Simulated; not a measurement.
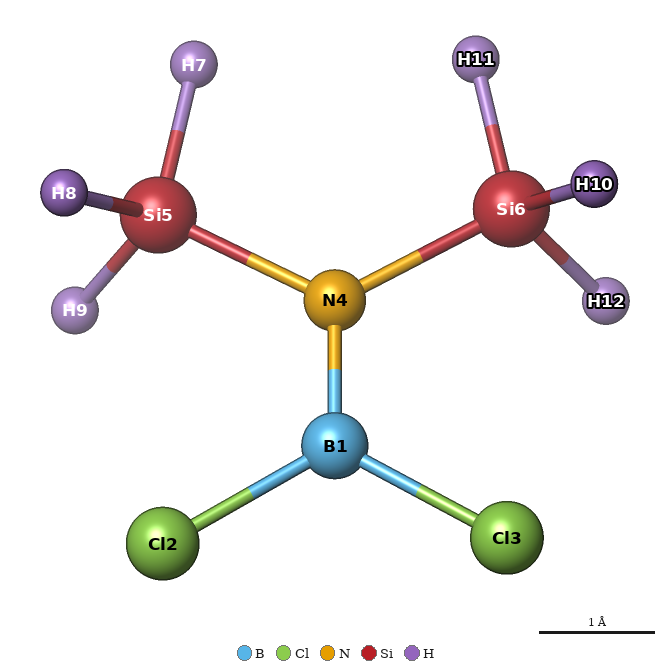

Orthographic view. Atoms fade into the background with distance from the viewer. The computed structure is the end point of a PBE0-D4/def2-TZVP optimisation.

Write a Z-matrix (Å, degrees) in the order of the atom numbers, with these reference atoms: 2 to 1; 3 to 1, 2; 4 to 1, 3, 2; 5 to 4, 1, 3; 6 to 4, 1, 3; 7 to 5, 4, 1; 8 to 5, 7, 4; 9 to 5, 8, 7; 10 to 6, 4, 1; 11 to 6, 10, 4; 12 to 6, 10, 11.

```
B  
Cl   1   1.765
Cl   1   1.765   2   117.3
N    1   1.402   3   121.3   2   180.0
Si   4   1.766   1   118.9   3   180.0
Si   4   1.766   1   118.9   3    -0.1
H    5   1.482   4   106.8   1  -179.8
H    5   1.482   7   109.5   4   119.5
H    5   1.482   8   110.2   7  -120.5
H    6   1.482   4   110.4   1   -61.0
H    6   1.482  10   109.5   4   117.3
H    6   1.482  10   110.2  11   120.5
```

The PBE0-D4/def2-TZVP relaxation behind this (12 atoms in its input) took 7.5 s (wall time) on one NVIDIA H100 GPU, with 4 threads of AMD EPYC 7R13. The host and GPU were shared, and the program was a development build.
